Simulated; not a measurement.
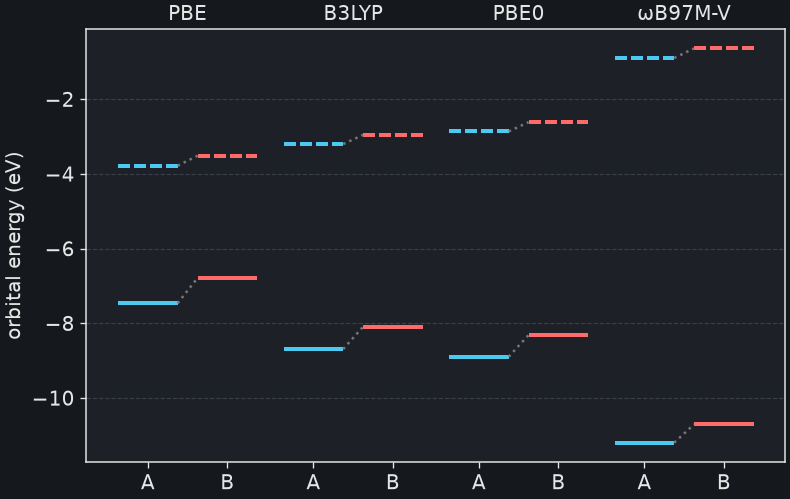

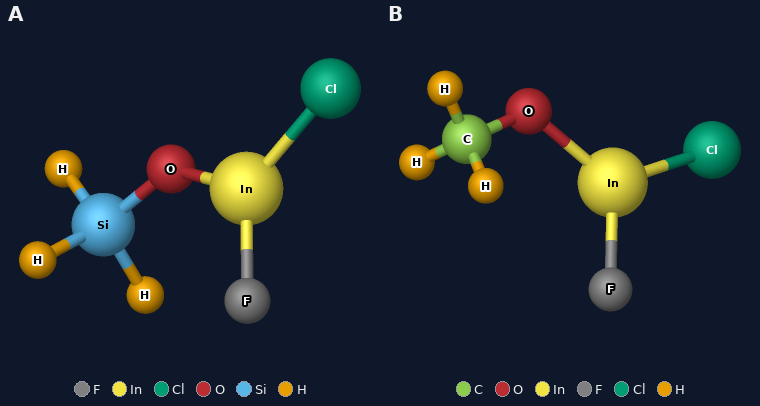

One change: A, InSiH₃OClF (SMILES [F][In]([Cl])[O][SiH3]), becomes B, CH₃ClFInO (SMILES C[O][In]([F])[Cl]). SiH₃ on O is replaced by CH₃. HOMO (solid) and LUMO (dashed) computed in def2-TZVPP at PBE0-D4/def2-TZVP geometries, both minima by their frequencies, gas phase.

**What does the change do to HOMO and LUMO?**

PBE: the HOMO rises by 0.68 eV, the LUMO rises by 0.27 eV, and the separation goes from 3.68 to 3.27 eV. B3LYP: the HOMO rises by 0.60 eV, the LUMO rises by 0.25 eV, and the separation goes from 5.49 to 5.14 eV. PBE0: the HOMO rises by 0.58 eV, the LUMO rises by 0.25 eV, and the separation goes from 6.03 to 5.70 eV. ωB97M-V: the HOMO rises by 0.49 eV, the LUMO rises by 0.26 eV, and the separation goes from 10.30 to 10.06 eV.

**Do the functionals agree on the effect?**

They agree on the direction for both levels; the HOMO shift lies between 0.49 and 0.68 eV and the LUMO shift between 0.25 and 0.27 eV, while the separations themselves differ by up to 6.8 eV between functionals.

Known limits of this run: core potentials past krypton; spin-orbit coupling is left out, and with In it can shift these values; one conformer of each flexible molecule.
